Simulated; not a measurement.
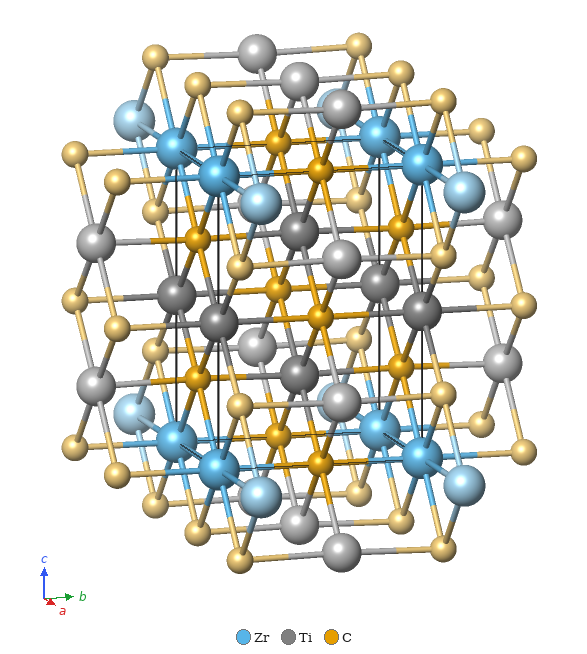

The image is a ball-and-stick drawing of a crystal, viewed slightly off an axis. The edges of the conventional unit cell are marked. Bonded atoms from the next cells complete the picture, in fainter colours.

ZrTi3C4, space group Pmmm (No. 47), a = 3.138 Å, b = 4.447 Å, c = 6.275 Å, α = 90.00°, β = 90.00°, γ = 90.00°. Origin of the cell: a structure type filled with these elements by a generator (whether the compound takes this form wasn't checked). Earlier steps of the study, as a rule a relaxation of our own, may have changed the cell and positions, so they can lie some per cent off the listed ones. It was run through an electronic-structure code as a DFT input.

This one geometry was computed with an electronic-structure code (DFT, plane waves, PAW) at three levels of theory: PBE, LDA and r2SCAN.

Which level gives the highest pressure at this volume, and what does that say about its equilibrium volume?

Answer. Highest: PBE (0.0 GPa), which points to the largest equilibrium volume. Lowest, with the smallest volume: LDA (-11.8 GPa). Levels within 0.5 GPa of each other can't be told apart.

How does the band gap change with the level of theory?

Answer. All levels give a metal.

Collect the results in a table.

Answer.
| level | cutoff (eV) | k-mesh of the run's cell | gap (eV) | pressure (GPa) |
| --- | --- | --- | --- | --- |
| PBE | 420 | 12×8×6 | metal | 0.0 |
| LDA | 420 | 12×8×6 | metal | -11.8 |
| r2SCAN | 500 | 12×8×6 | metal | -0.6 |

Gaps are taken on the k-mesh, the band path or extra points of each run.

Wall times with 8 atoms in the input: LDA single point, 44 s; PBE single point, 44 s; r2SCAN single point, 74 s. They ran on 4 threads of Arm Neoverse V1. Launch command: `dft run input.yaml --threads 4 --pin off --max-ram 8192MiB --backend cpu --events-out ev --progress --plain --runs-dir out`. Each time covers all that its run computed. The hosts were shared with other jobs. The program was a development build.
